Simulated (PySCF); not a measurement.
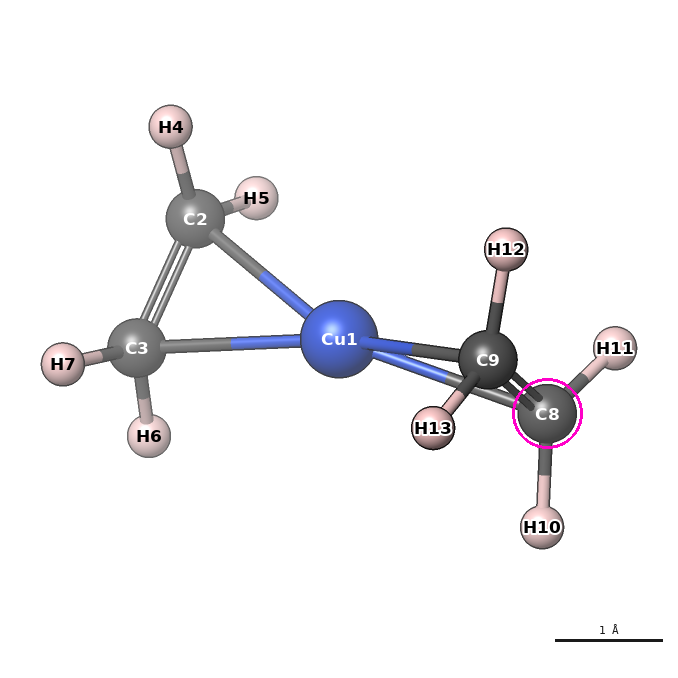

Orthographic view. Atoms fade into the background with distance from the viewer. Charge +1, singlet. The computed structure is the end point of a PBE0-D3(BJ)/def2-SVP optimisation. No frequency run is at hand to confirm it as a minimum. Other spin states may lie lower.

Name the neighbours of the circled atom.

The circled atom is C8; it is bonded to Cu1, C9, H10, H11.

What is the shortest path along bonds from the circled atom to H6?

C8–Cu1–C3–H6, 3 bonds; through space the two are 4.33 Å apart.

Of C8 and C9, which is nearer the viewer?

C9; the bond to C8 points away from the viewer, so it looks shorter than its 1.36 Å.

The PBE0-D3(BJ)/def2-SVP geometry optimisation behind this (13 atoms in its input) took 86 s (wall time) on one thread of Arm Neoverse V1, with a peak memory of 0.48 GiB. The host was shared with other jobs.
